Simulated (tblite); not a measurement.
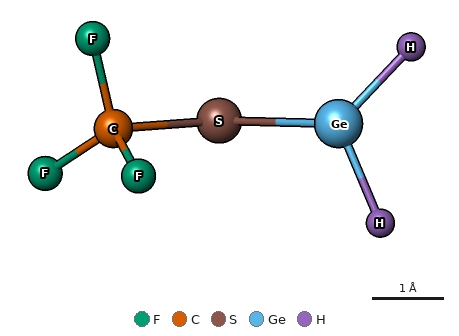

Starting structure of CH2F3GeS (multiplicity 2). Style: ball-and-stick. Shown at a tilt.

Computed with tblite, GFN2-xTB geometry optimisation, gas phase.

```xyz
8

F    -1.2618    1.7694    0.7809
C    -1.3706    0.5360    0.2026
F    -2.4064    0.3866   -0.6556
F    -1.3982   -0.3799    1.2170
S     0.1969    0.2596   -0.6797
Ge    1.5984   -0.5804    0.8100
H     2.9719    0.1190    0.7263
H     1.6788   -2.1009    0.6088
```

### Predict the outcome.

Over 77 geometry steps the energy falls by 63.4 kJ/mol. H8 moves most after the best rigid fit: 1.39 Å. Largest moves by element: H 1.39 Å, F 0.90 Å, Ge 0.68 Å, C 0.31 Å, S 0.28 Å. Among the contacts that change: S5–Ge6 2.211 → 2.264 Å, C2–F4 1.367 → 1.336 Å, C2–F3 1.353 → 1.323 Å, Ge6–H7 1.544 → 1.566 Å. Among the angles between lasting bonds that change: C2–S5–Ge6 106.1° → 90.7°, S5–Ge6–H7 110.8° → 97.3°, H7–Ge6–H8 113.3° → 102.2°. Among other motions, groups turn about S5–Ge6 by about 55°, C2–S5 by about 45°.

The structure at the end:

```xyz
8

F    -0.9854    1.0468    1.2501
C    -1.1722    0.3132    0.1355
F    -2.2534    0.7812   -0.4674
F    -1.4496   -0.9234    0.5579
S     0.2814    0.3524   -0.9259
Ge    1.6348    0.0935    0.8703
H     2.8954   -0.4243    0.0981
H     1.0579   -1.2300    1.4917
```

The end point in the same view:

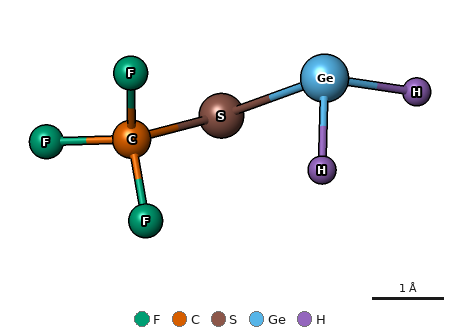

The GFN2-xTB geometry optimisation behind this (8 atoms in its input) took 0.28 s on one thread of Arm Neoverse V2, with a peak memory of 0.23 GiB. The host was shared with other jobs.
